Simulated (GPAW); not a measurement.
# Ge: crystal density minus free atoms

Ge in the hexagonal space group P6₃/mmc, a = 4.077 Å and c = 6.692 Å. Plotted is the density by PBE in GPAW (a 450 eV cutoff and 5 × 5 × 3 k-points) minus the superposed densities of free spherical atoms, in a plane that holds the shortest Ge–Ge distance. The cell and the atoms were relaxed with PBE first. Orange marks more electrons than in the free atoms, purple fewer; grey discs hide the 0.65 Å about each nucleus in or near the plane.

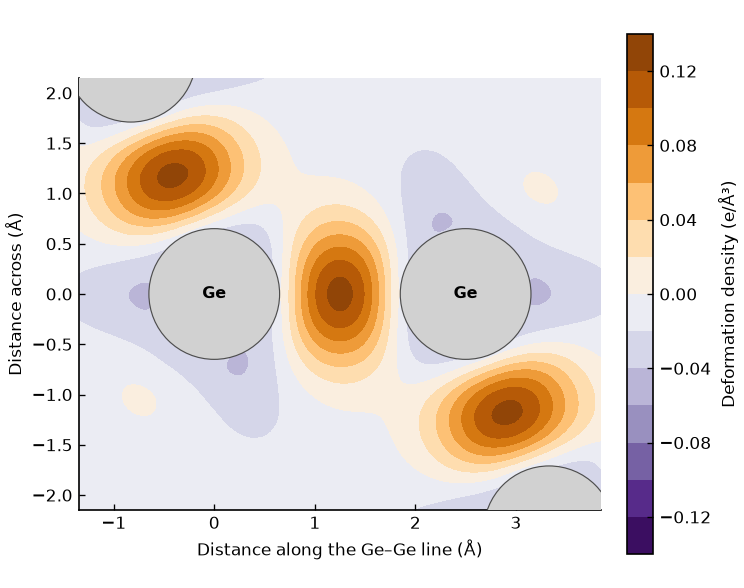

## Exercises

1. Does electron density gather or thin out halfway between the two atoms?
2. By how much does the density change from one colour step to the next?
3. What would the map show for atoms that didn't interact?

## Answers

1. It gathers: the map stands at 0.137 e/Å³ there.
2. By 0.02 e/Å³.
3. Zero everywhere, since the free atoms' density is taken off.

This pile-up between the nuclei is the sign of a covalent bond. Ge normally takes another structure (Fd3̄m).

Values given without a source come from calculations.

Run time: 3.6 s on 8 MPI ranks of Arm Neoverse V2, shared host (GPAW, SCF and density, PBE, Ge, 4 atoms, k-mesh 5×5×3, cutoff 450 eV).
